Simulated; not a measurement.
## Geometry relaxation of Th₂SbN₂ (part 2 of 2)

The same run, continued: Th₂SbN₂ (5 atoms in the cell); DFT PBEsol, scalar-relativistic, plane waves, PAW, no spin polarisation; cutoff 420 eV, 6×6×6 k-mesh, Gaussian smearing of 0.05 eV. It belongs to a series of runs on one base structure; here: volume 23.313 Å³/atom.

Geometry of the input (Å; fractional positions):
```
-2.0226  2.0226  7.1236
2.0226  -2.0226  7.1236
2.0226  2.0226  -7.1236
Th 0.3291  0.3291  0.0000
Th 0.6709  0.6709  -0.0000
N  0.7500  0.2500  0.5000
N  0.2500  0.7500  0.5000
Sb 0.0000  0.0000  0.0000
```

What the program printed, continued
```
SCF iter   1: F=—  HF=-33285.043655 eV  |F-HF|=—  |Δ(HF+E_count)|=         —  Δρ=3.19e-5  dr2=4.96e-7  ethr=1.70e-7  ⟨swp⟩=4.0  Hψ=7056  notcnv=0
preconditioner: auto → Kerker (q_TF=auto, 2.361 Å⁻¹)  [metal: Δε(μ)=0.016 eV  Ē_g=11.086 eV  σ=0.050 eV  W_gap=0.18  n_scr=32 (ndim 8)  ℏωp=20.3 eV  f_vac=0.000  D(μ)=6.06/eV (n_scr^D=50)]
SCF iter   2: F=—  HF=-33285.043652 eV  |F-HF|=—  |Δ(HF+E_count)|=   2.99e-6  Δρ=1.67e-5  dr2=3.09e-7  ethr=1.01e-9  ⟨swp⟩=2.0  Hψ=1186  notcnv=0
SCF iter   3: F=—  HF=-33285.043652 eV  |F-HF|=—  |Δ(HF+E_count)|=   8.78e-8  Δρ=6.69e-6  dr2=1.16e-7  ethr=6.31e-10  ⟨swp⟩=2.0  Hψ=1115  notcnv=0
SCF iter   4: F=—  HF=-33285.043652 eV  |F-HF|=—  |Δ(HF+E_count)|=   3.33e-8  Δρ=3.79e-6  dr2=2.56e-8  ethr=2.37e-10  ⟨swp⟩=2.0  Hψ=1196  notcnv=0
SCF iter   5: F=-33285.043652 eV  HF=-33285.043652 eV  |F-HF|=5.68e-10  |Δ(HF+E_count)|=  7.06e-10  Δρ=7.77e-7  dr2=7.61e-10  ethr=6.53e-12  ⟨swp⟩=5.6  Hψ=4310  notcnv=0
SCF 5 converged in 5 iterations: F = -33285.043652 eV  dr2 = 7.61e-10
relax step   5: F+E_penalty+E_count = -33285.04365198 eV  Δ(F+E_penalty+E_count) = -1.484e-4 eV  max|allowed force component| = 7.511e-3 eV/Å  Δτ_max = 0.0000 Å  P = -4.064 GPa  Ω = 116.566 Å³  fix = [volume]  reactions: volume -4.064 GPa  stress off target by 2.25e-3 GPa on what of the cell is left free  SCF on the basis re-selected at this cell (its energy is not comparable with the rows above)  (5 SCF iters)
```

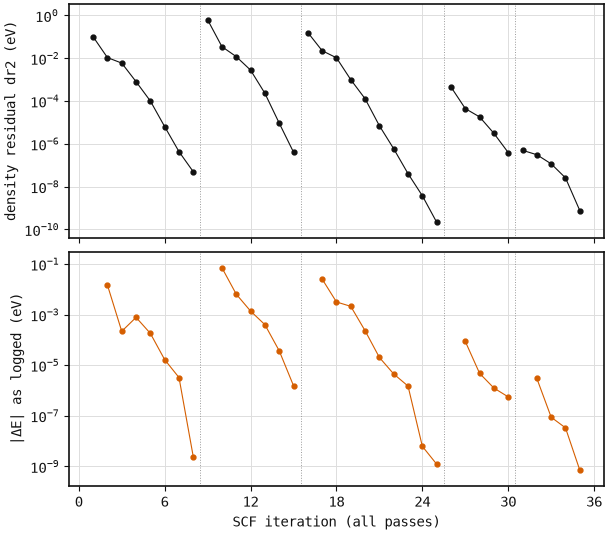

*Convergence of the self-consistent field: density residual dr2 and size of the energy change against the SCF iteration. The dotted lines part the SCF passes of the relaxation: geometry steps, rejected trials and re-solves on a re-selected basis.*

The 5 passes take 5 to 10 iterations each, 35 in all.

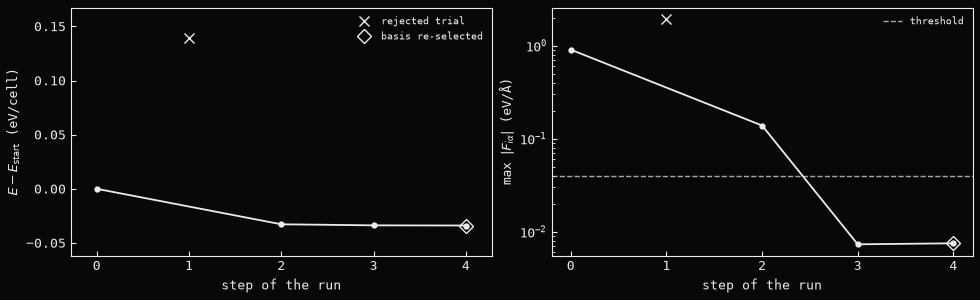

*Progress of the relaxation, step by step (the first geometry is step 0 here and step 1 in the log).*

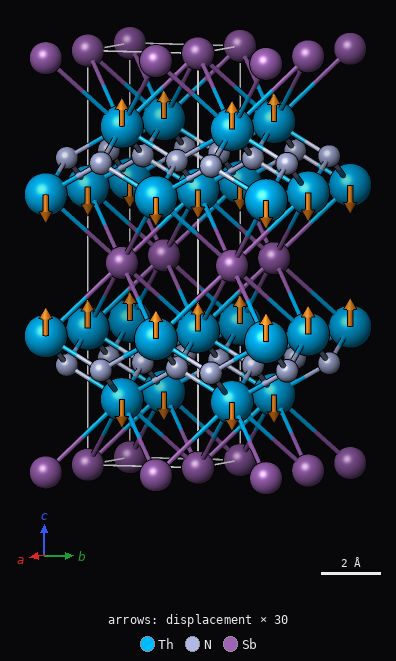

*The starting structure with the displacements (without the part carried along by the change of the cell) as orange arrows, magnified 30 times (ball-and-stick view of the cell 2 times as large as that of the calculation, set on its symmetry axes, repeated 2 × 2 × 1, seen at an oblique angle).*

The largest moves relative to the cell, 0.034 Å, are those of Th1 and Th2. N and Sb stay in place. The drawn cell changes at constant volume: a = b 4.045 → 4.063 Å (+0.5 %), c 14.247 → 14.119 Å (−0.9 %). Among the contacts that change: Th1–Sb5 3.756 → 3.730 Å, Th1–N3 2.315 → 2.335 Å. The space group stays I4/mmm (No. 139). Over 3 geometry steps the energy falls by 33.7 meV per cell of the calculation. The largest force component goes from 0.91 to 0.0075 eV/Å. Pressure: −1.84 GPa at the start and −4.06 GPa at the end. The line search rejected the trial step at point 1 (counted from 0) and went back. A last SCF at the same geometry on a re-selected plane-wave basis shifts the energy by −0.1 meV per cell of the calculation. (Atoms are counted from 1 in the order of the input.)

```
basis re-selected at this cell: Δ(F+E_penalty+E_count) = -1.484e-4 eV, ΔP = -0.004 GPa vs the last step (what re-selecting the basis moved, of the pressure what is left beyond the Pulay correction that the steps carried, after the strain that the cell walked since its last selection, with what the two solves' SCF thresholds leave and, on support functions, any second-order correction that the steps lacked; it is no measure of the basis error at this ecutwfc). This SCF's stress stands 2.25e-3 GPa from its target on what of the cell is left free (relax.cell.stress_tol is 4.00e-1 GPa) and its largest allowed force component is 7.51e-3 eV/Å (relax.f_tol is 4.00e-2 eV/Å): within both
SCF converged after 5 iterations
Free energy (F): -33285.043652 eV
Harris-Foulkes:  -33285.043652 eV  (|F-HF|=5.68e-10)
Internal energy: -33285.036083 eV  (E = F + TS)
E sigma→0 (E₀):  -33285.039868 eV
Entropy (-TS):   -0.007569 eV (-1.514 meV/atom)
Fermi energy:    11.070879 eV
--- Per-component energies (eV) ---
  E_band       = -186.791960
  E_kinetic    = 921.265097
  E_local      = -2981.608544  (includes V_loc(G=0)·N_el)
  E_nonlocal   = 776.927918
  E_hartree    = 1165.294913
  E_xc         = -1029.326841
  E_vxc        = -605.241876  (∫ρ·V_xc dr)
  E_paw        = -28493.082877  (= ΣΔE_a)
  E_vpaw       = -628.725386  (= ΣTr[D̂ρ^β])
  E_aug_tail   = 0.000180  (compensation charges beyond the density's cutoff)
  E_ewald      = -3645.168641
  E_core_change = 0.662712  (= ΣΔE_core)
  E_smearing   = -0.007569  (= −TS)
  E_closure    = 0.000000  (closes the sum)
  Σ components = -33285.043652   (vs F -33285.043652, Δ=0.00e0)
--- Forces (eV/Å), atoms counted from 1 ---
  atom   1  Th     0.00000000    -0.00000000    -0.00751066
  atom   2  Th     0.00000000    -0.00000000     0.00751066
  atom   3  N     -0.00000000     0.00000000     0.00000000
  atom   4  N      0.00000000    -0.00000000     0.00000000
  atom   5  Sb    -0.00000000     0.00000000     0.00000000
  max |Σ_I F_I| component: 3.47e-18 eV/Å
--- Stress (GPa, compression-positive) ---
       -4.063201       0.000000       0.000000
        0.000000      -4.063201       0.000000
        0.000000       0.000000      -4.066570
  P = ⅓ Tr σ = -4.0643 GPa (-40.643 kbar)
--- Band table (eV; the first three rows and the last of 30) ---
  k-point 0: bands = ["-27.2204", "-27.0739", "-16.8271", "-16.8250", "-16.7301", "-16.7301", "-16.6904", "-6.8258", "-5.5507", "-5.5507", "-4.9350", "-4.8611", "-4.8611", "-1.9618", "-0.4566", "2.7212", "6.5767", "7.6810", "8.2219", "8.2219", "9.3761", "9.3761", "10.4755", "12.0091", "12.0091", "12.7456", "13.4750", "13.6732", "13.7154", "14.1747"]
  k-point 1: bands = ["-27.1911", "-27.0808", "-16.8283", "-16.8218", "-16.7307", "-16.7306", "-16.6892", "-6.9105", "-6.1512", "-5.6602", "-5.0992", "-4.9633", "-4.8531", "-1.0798", "0.0313", "2.7724", "7.0126", "7.8522", "8.3043", "8.3219", "8.8781", "9.6824", "10.5005", "10.6552", "10.9409", "13.2336", "13.6487", "13.9357", "14.0281", "14.3633"]
  k-point 2: bands = ["-27.1321", "-27.0945", "-16.8306", "-16.8152", "-16.7318", "-16.7317", "-16.6869", "-7.1405", "-6.9561", "-5.6302", "-5.3602", "-5.1604", "-4.9616", "0.2869", "0.6317", "3.2515", "7.6365", "7.8877", "8.4978", "8.7539", "8.9825", "9.3900", "9.5632", "10.1735", "10.3843", "13.1004", "13.7326", "13.8481", "13.9711", "14.5013"]
  k-point 29: bands = ["-27.2195", "-27.0748", "-16.8271", "-16.8250", "-16.7301", "-16.7301", "-16.6904", "-6.7903", "-5.5556", "-5.5556", "-5.0179", "-4.8549", "-4.8549", "-1.9620", "-0.2853", "2.5063", "7.0188", "7.6993", "8.1431", "8.1431", "9.3421", "9.5080", "9.5080", "11.8713", "11.8713", "12.9840", "13.3043", "13.7159", "14.1069", "14.6544"]
--- Relaxed structure (4 steps of the walk, 3 accepted, 1 SCFs on fresh bases) ---
  F+E_penalty+E_count = -33285.04365198 eV   max|allowed force component| = 7.511e-3 eV/Å   (the final SCF, on the basis selected at the relaxed cell)
  cell:  # Å, volume = 116.5658 Å³
    - [-2.0317096409291455, 2.0317096409291455, 7.05972703770384]
    - [2.0317096409291455, -2.0317096409291455, 7.05972703770384]
    - [2.0317096409291455, 2.0317096409291455, -7.05972703770384]
  atoms:
    - { symbol: Th, position: [0.33151538786401746, 0.33151538786401746, -8.145761112152635e-36] }
    - { symbol: Th, position: [0.6684846121359824, 0.6684846121359824, 7.168984965540185e-37] }
    - { symbol: N, position: [0.7500000000000001, 0.24999999999999992, 0.5000000000000001] }
    - { symbol: N, position: [0.24999999999999992, 0.7500000000000001, 0.5000000000000001] }
    - { symbol: Sb, position: [-1.0270238627862758e-35, 8.476462478929199e-36, 3.0649368476183675e-35] }
```

Trajectory as extended XYZ (Å, eV, eV/Å), 5 frames, from step=1 to step=5
```
5
Lattice="-2.0226 2.0226 7.1236 2.0226 -2.0226 7.1236 2.0226 2.0226 -7.1236" Properties=species:S:1:pos:R:3:forces:R:3 step=1 energy=-33285.00976 pressure_GPa=-1.84
Th    0.0000    0.0000    4.6886    0.0000   0.0000   0.9066
Th    0.0000    0.0000    9.5585    0.0000   0.0000  -0.9066
N     0.0000    2.0226    3.5618    0.0000   0.0000   0.0000
N     2.0226    0.0000    3.5618    0.0000   0.0000   0.0000
Sb    0.0000    0.0000    0.0000    0.0000   0.0000   0.0000
5
Lattice="-2.0296 2.0296 7.0745 2.0296 -2.0296 7.0745 2.0296 2.0296 -7.0745" Properties=species:S:1:pos:R:3:forces:R:3 step=2 energy=-33284.87007 pressure_GPa=-8.15 accepted=F
Th    0.0000    0.0000    4.7744    0.0000   0.0000  -1.9474
Th    0.0000    0.0000    9.3745    0.0000   0.0000   1.9474
N     0.0000    2.0296    3.5372    0.0000   0.0000   0.0000
N     2.0296    0.0000    3.5372    0.0000   0.0000   0.0000
Sb    0.0000    0.0000    0.0000    0.0000   0.0000   0.0000
5
Lattice="-2.0338 2.0338 7.0451 2.0338 -2.0338 7.0451 2.0338 2.0338 -7.0451" Properties=species:S:1:pos:R:3:forces:R:3 step=3 energy=-33285.04253 pressure_GPa=-4.40
Th    0.0000    0.0000    4.6763    0.0000   0.0000  -0.1386
Th    0.0000    0.0000    9.4139    0.0000   0.0000   0.1386
N     0.0000    2.0338    3.5226    0.0000   0.0000   0.0000
N     2.0338    0.0000    3.5226    0.0000   0.0000   0.0000
Sb    0.0000    0.0000    0.0000    0.0000   0.0000   0.0000
5
Lattice="-2.0317 2.0317 7.0597 2.0317 -2.0317 7.0597 2.0317 2.0317 -7.0597" Properties=species:S:1:pos:R:3:forces:R:3 step=4 energy=-33285.04350 pressure_GPa=-4.06
Th    0.0000    0.0000    4.6808    0.0000   0.0000  -0.0073
Th    0.0000    0.0000    9.4386    0.0000   0.0000   0.0073
N     0.0000    2.0317    3.5299    0.0000   0.0000   0.0000
N     2.0317    0.0000    3.5299    0.0000   0.0000   0.0000
Sb    0.0000    0.0000    0.0000    0.0000   0.0000   0.0000
5
Lattice="-2.0317 2.0317 7.0597 2.0317 -2.0317 7.0597 2.0317 2.0317 -7.0597" Properties=species:S:1:pos:R:3:forces:R:3 step=5 energy=-33285.04365 pressure_GPa=-4.06
Th    0.0000    0.0000    4.6808    0.0000   0.0000  -0.0075
Th    0.0000    0.0000    9.4386    0.0000   0.0000   0.0075
N     0.0000    2.0317    3.5299    0.0000   0.0000   0.0000
N     2.0317    0.0000    3.5299    0.0000   0.0000   0.0000
Sb    0.0000    0.0000    0.0000    0.0000   0.0000   0.0000
```

Cost: a run of the PBEsol fixed-volume relaxation behind this (5 atoms in its input) took 10 s of wall time on 4 threads of Arm Neoverse V2, with a peak memory of 0.52 GiB. The command was `dft run input.yaml --threads 4 --pin off --max-ram 8192MiB --backend cpu --events-out ev --progress --plain --runs-dir out`. The host was shared with other jobs. The program was a development build.
